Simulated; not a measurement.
# PtSe2 (model cell, started as rutile): from the cell to its phonons

Wanted: vibrations and spectra of PtSe2 (model cell, started as rutile); the cell is already relaxed. After the zone centre comes a 2×2×2 q mesh on a 6×6×12 k mesh.

Main program and level: unnamed code; DFT LDA, scalar-relativistic, plane waves, PAW.

The structure was built from a prototype and need not be the compound's stable phase.

## (1) Set-up

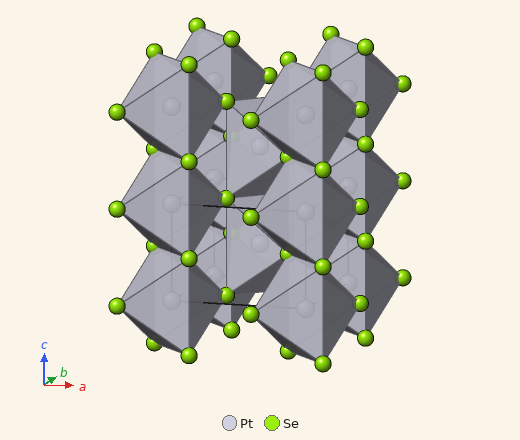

The cell as given, slightly off an axis (platinum light grey, selenium green). 1×1×2 cells are drawn. Some periodic images of atoms are drawn too.

## (2) Modes at Γ

The cell comes from relaxations at this level that are not shown. The zone centre comes first: it holds the modes that light can see, as far as symmetry allows. No field response is asked, since the mesh shows no gap.

input.yaml

```yaml
crystal:
  lattice:
    - [5.6340289577, 0.0, 0.0]
    - [0.0, 5.6340289577, 0.0]
    - [0.0, 0.0, 3.963005764]
  atoms:
    - { symbol: Pt, position: [0.0, 0.0, 0.0] }
    - { symbol: Pt, position: [0.5, 0.5, 0.5] }
    - { symbol: Se, position: [0.309871424, 0.309871424, 0.0] }
    - { symbol: Se, position: [0.690128576, 0.690128576, 0.0] }
    - { symbol: Se, position: [0.809871424, 0.190128576, 0.5] }
    - { symbol: Se, position: [0.190128576, 0.809871424, 0.5] }
kpoints:
  mp_grid: { grid: [6, 6, 12] }
hamiltonian:
  xc: lda
scf:
  occupations: { method: methfessel_paxton, width: 0.2 }
output:
  eigenvalues: true
phonons:
  method: dfpt
```

Command:

```sh
$ dft run input.yaml --threads 8 --pin off --max-ram 14336MiB --backend cpu --events-out ev --progress --plain --runs-dir out
```

Numbers of over 12 decimals in the logs are rounded to 6 here.

The program printed:

```text
zone centre: on kpoints.mp_grid the ground state, and the responses unless they are solved on pairs of k-points, stand on 140 of the mesh's 432 k-points, reduced under 2 symmetry operations, with k and −k counted as one. Each operation leaves every solved displacement unchanged or reverses it
Engine: dft, aarch64-unknown-linux-gnu
Pseudopotentials: kind: paw
Pseudopotential: Pt, paw, valence charge 18, recommended cutoff 420 eV (normal), Pt.paw
Pseudopotential: Se, paw, valence charge 16, recommended cutoff 420 eV (normal), Se.paw
Functional definition: SPW92
  exchange = slater_x
  correlation = pw_c
Crystal: 6 atoms, lattice volume = 125.795 Å³
Basis set: ecut = 420 eV, 2457 PW (Γ), exchange–correlation on 80×80×60 points (8 copies of the dense FFT grid, shifted against one another)
Bands: 60, of which v1, the nominal top of the filled ones, is band 50 counted from 1 (49 counted from 0)
Symmetry: 16 space group operations
k-points: 140 of 432 (irreducible under 2 space group operations, time reversal used)
Non-local potential: Pt, projectors of the file, l = 0: 3, l = 1: 2, l = 2: 2, l = 3: 1
Non-local potential: Se, projectors of the file, l = 0: 2, l = 1: 2, l = 2: 3, l = 3: 1
PAW form: soft (Blöchl's): semilocal exchange-correlation on the pseudo side does not see the compensation charge
PAW frozen core: Pt, regenerated for the run's functional, and the local potential with it (the file was generated under x = pbe(κ = 0.804, μ = 0.219515), c = pbe(β = 0.066725))
PAW frozen core: Se, regenerated for the run's functional, and the local potential with it (the file was generated under x = pbe(κ = 0.804, μ = 0.219515), c = pbe(β = 0.066725))
PAW one-centre angular grid: Pt, 590 points (default); XC on 64 Gauss nodes
PAW one-centre angular grid: Se, 590 points (default); XC on 64 Gauss nodes
Initial density: superposition of atomic densities (neutral atoms: chi_scale 0, normalization atom), corrected by the library's trained network
Initial wavefunctions: pseudopotential atomic-orbital guess
Functional: x = slater, c = lda
SCF iter   1: F=—  HF=-46023.487637 eV  |F-HF|=—  |Δ(HF+E_count)|=         —  Δρ=7.64e-3  dr2=5.15e-2  ethr=1.77e-3  ⟨swp⟩=5.6  Hψ=28595  notcnv=0  defer=4
preconditioner: auto → LDOS  [metal: Δε(μ)=0.004 eV  Ē_g=10.043 eV  σ=0.200 eV  W_gap=0.02  n_scr=38 (ndim 8)  ℏωp=22.0 eV  f_vac=0.048  D(μ)=6.44/eV (n_scr^D=62)  β→1.0]
SCF iter   2: F=—  HF=-46023.479665 eV  |F-HF|=—  |Δ(HF+E_count)|=   7.97e-3  S|Δr|=    0.00e0  Δρ=3.20e-3  dr2=1.44e-2  ethr=5.15e-5  ⟨swp⟩=2.0  Hψ=15583  notcnv=0  defer=10
SCF iter   3: F=—  HF=-46023.476139 eV  |F-HF|=—  |Δ(HF+E_count)|=   3.53e-3  S|Δr|=    0.00e0  Δρ=1.39e-3  dr2=4.06e-3  ethr=1.44e-5  ⟨swp⟩=2.0  Hψ=13863  notcnv=0  defer=10
SCF iter   4: F=—  HF=-46023.475227 eV  |F-HF|=—  |Δ(HF+E_count)|=   9.12e-4  S|Δr|=    0.00e0  Δρ=6.19e-4  dr2=6.67e-4  ethr=4.06e-6  ⟨swp⟩=2.0  Hψ=10718  notcnv=0  defer=10
SCF iter   5: F=—  HF=-46023.475080 eV  |F-HF|=—  |Δ(HF+E_count)|=   1.47e-4  S|Δr|=    0.00e0  Δρ=1.67e-4  dr2=6.06e-5  ethr=6.67e-7  ⟨swp⟩=2.0  Hψ=10364  notcnv=0  defer=10
SCF iter   6: F=—  HF=-46023.475069 eV  |F-HF|=—  |Δ(HF+E_count)|=   1.14e-5  S|Δr|=    0.00e0  Δρ=2.17e-5  dr2=6.46e-7  ethr=6.06e-8  ⟨swp⟩=2.0  Hψ=9573  notcnv=0  defer=10
SCF iter   7: F=—  HF=-46023.475070 eV  |F-HF|=—  |Δ(HF+E_count)|=   7.79e-7  S|Δr|=    0.00e0  Δρ=7.97e-6  dr2=1.36e-7  ethr=6.46e-10  ⟨swp⟩=2.3  Hψ=14907  notcnv=0  defer=10
SCF iter   8: F=—  HF=-46023.475070 eV  |F-HF|=—  |Δ(HF+E_count)|=   1.85e-8  S|Δr|=    0.00e0  Δρ=1.66e-6  dr2=4.59e-9  ethr=1.36e-10  ⟨swp⟩=3.0  Hψ=15040  notcnv=0  defer=10
SCF iter   9: F=—  HF=-46023.475070 eV  |F-HF|=—  |Δ(HF+E_count)|=   1.16e-9  S|Δr|=    0.00e0  Δρ=4.97e-7  dr2=2.23e-10  ethr=4.59e-12  ⟨swp⟩=2.0  Hψ=13866  notcnv=0  defer=10
SCF iter  10: F=—  HF=-46023.475070 eV  |F-HF|=—  |Δ(HF+E_count)|=  2.91e-11  S|Δr|=    0.00e0  Δρ=1.27e-7  dr2=1.52e-11  ethr=1.00e-12  ⟨swp⟩=2.5  Hψ=13900  notcnv=0  defer=10
SCF iter  11: F=-46023.475070 eV  HF=-46023.475070 eV  |F-HF|=1.46e-11  |Δ(HF+E_count)|=  7.28e-12  S|Δr|=    0.00e0  Δρ=2.25e-8  dr2=5.80e-13  ethr=1.00e-12  ⟨swp⟩=9.4  Hψ=39240  notcnv=0
SCF 1 converged in 11 iterations: F = -46023.475070 eV  dr2 = 5.80e-13
  greatest PAW one-centre occupation: 1.000 electrons in one spin orbital (limit 2), on the Se atom at site 5 (counted from 0), in its partial waves of l = 2
DFPT response loops at Γ: preconditioner auto → Kerker (q_TF=auto, 2.626 Å⁻¹) (partly filled bands, converged f_vac=0.032); β = 1.00, the filter's whole step (`scf.mixing.beta` (0.50) is not read by the response loops under this deck's `scf.mixing.preconditioner`; to damp them name `kerker` or `kerker_dos`, under which they read `scf.mixing.beta`, and type it under 1.00, their step now; both keys bind the ground state too); Broyden in place of MSR1
SCF converged after 11 iterations
Stability not checked: this state was not tested for a lower state beside it, because cold or Methfessel-Paxton smearing, or corrected tetrahedra, fill the levels in a way that the test cannot read (fill_not_monotonic; see scf.lower_state_search)
Free energy (F): -46023.475070 eV
Harris-Foulkes:  -46023.475070 eV  (|F-HF|=1.46e-11)
Internal energy: -46023.476566 eV  (E = F + TS)
E sigma→0 (E₀):  -46023.475444 eV
Entropy (-TS):   0.001496 eV (0.249 meV/atom)
Fermi energy:    11.752784 eV
Step filling:    the computed levels leave a gap of 0.0000 eV = 0.0 smearing widths at the electron count; against every level under it full and every level over it empty, smearing changes F+E_penalty+E_count by +2.217 meV and its σ→0 estimate by +1.843 meV
--- Per-component energies (eV) ---
  E_band       = -2027.170897
  E_kinetic    = 1754.230025
  E_local      = -13814.136187  (includes V_loc(G=0)·N_el)
  E_nonlocal   = -1937.835366
  E_hartree    = 6356.815927
  E_xc         = -935.370669
  E_vxc        = -999.763858  (∫ρ·V_xc dr)
  E_paw        = -25667.123656  (= ΣΔE_a)
  E_vpaw       = 256.704777  (= ΣTr[D̂ρ^β])
  E_aug_tail   = -0.002130  (compensation charges beyond the density's cutoff)
  E_ewald      = -11789.851698
  E_core_change = 9.797188  (= ΣΔE_core)
  E_smearing   = 0.001496  (= −TS)
  E_closure    = 0.000000  (closes the sum)
  Σ components = -46023.475070   (vs F -46023.475070, Δ=0.00e0)
--- Band table (eV; the first three rows and the last of 140) ---
  k-point 0: bands = [... 46 lower, 10.7517, 11.0967, 11.9979, 11.9979, 12.2803, 14.1352, 14.3318, 14.3318, ... 6 higher]
  k-point 1: bands = [... 46 lower, 10.4009, 11.0800, 11.9572, 11.9572, 12.1533, 13.9843, 13.9843, 14.0539, ... 6 higher]
  k-point 2: bands = [... 46 lower, 10.9079, 11.0320, 11.8067, 11.8067, 11.8285, 13.4582, 13.4582, 13.6640, ... 6 higher]
  k-point 139: bands = [... 46 lower, 11.4841, 11.4841, 11.6065, 11.6065, 12.6780, 12.6780, 12.7798, 12.7798, ... 6 higher]
--- Phonons (Γ-DFPT): 4 representative perturbations + reference, on 140 of 432 k-points (Σ response iterations 14) ---
  k mesh reduced under 2 symmetry operations, with k and −k counted as one. Each operation leaves every solved displacement unchanged or reverses it
  ASR residual: 2.741e-5 → 0.000e0 eV/Å²; symmetrization residual: 2.122e-5 eV/Å²
  ASR residual per site (eV/Å²): 2.74e-5 2.74e-5 1.46e-5 1.46e-5 1.46e-5 1.46e-5
  Γ frequencies (cm⁻¹): -102.61 -102.61 -96.60 -89.36 0.00 0.00 0.00 71.54 111.89 111.89 170.43 170.43 216.08 227.35 228.64 228.64 240.24 253.66
  non-analytic LO–TO correction: not included (Born effective charges unavailable; polar crystals: no LO–TO splitting at Γ)
```

Elapsed: 2.5 min, on 8 threads of Arm Neoverse N1, shared host; peak memory 3.1 GiB.

The column dr2 measures how far the density is from self-consistency, as an energy; F and HF (Harris–Foulkes) agree once it is small.

Numbers from this step:

* volume per atom: 20.97 Å³
* gap on the k-mesh: 0 eV
* sum-rule residual before enforcement: 2.74e-5 eV/Å²
* point group: 4/mmm
* highest optical mode at the zone centre (no LO-TO term): 253.7 cm⁻¹
* lowest optical zone-centre mode: -102.6 cm⁻¹

Patterns of degenerate modes are one choice out of their space. The modes at Γ (shares of kinetic energy by element, %) (negative means imaginary):

| mode | frequency (cm⁻¹) | symmetry | Pt % | Se % |
| --- | --- | --- | --- | --- |
| 1 | -102.6 | Eu | 24 | 76 |
| 2 | -102.6 | Eu | 24 | 76 |
| 3 | -96.6 | B1g | 0 | 100 |
| 4 | -89.4 | A2g | 0 | 100 |
| 5 | 0.0 | acoustic | 55 | 45 |
| 6 | 0.0 | acoustic | 55 | 45 |
| 7 | 0.0 | acoustic | 55 | 45 |
| 8 | 71.5 | B1u | 73 | 27 |
| 9 | 111.9 | Eu | 98 | 2 |
| 10 | 111.9 | Eu | 98 | 2 |
| 11 | 170.4 | Eg | 0 | 100 |
| 12 | 170.4 | Eg | 0 | 100 |
| 13 | 216.1 | A1g | 0 | 100 |
| 14 | 227.3 | A2u | 45 | 55 |
| 15 | 228.6 | Eu | 23 | 77 |
| 16 | 228.6 | Eu | 23 | 77 |
| 17 | 240.2 | B1u | 27 | 73 |
| 18 | 253.7 | B2g | 0 | 100 |

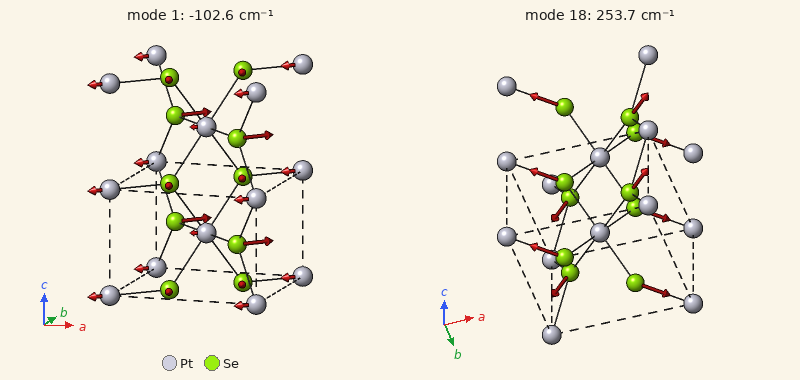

Displacement patterns of modes 1 and 18 at Γ; arrows are exaggerated. 1×1×2 cells are drawn. Some periodic images of atoms are drawn too.

Before it was imposed, the acoustic sum rule was missed by 2.7e-5 eV/Å². Small misses are needed for a sound result but don't prove that mesh and cutoff are converged. The lowest optical mode is imaginary, 102.6i cm⁻¹, so the energy falls along it.

[end of part 1 of 2]

[Logs are printed without paths, hosts, clocks, repeated set-up lines and the standing remarks that a program may print on its own settings, such as how far it seeks lower states.]

[Hosts, paths, dates, database ids (printed as entryN), source tags and the programs' standing remarks are cut or masked in the printed files.]
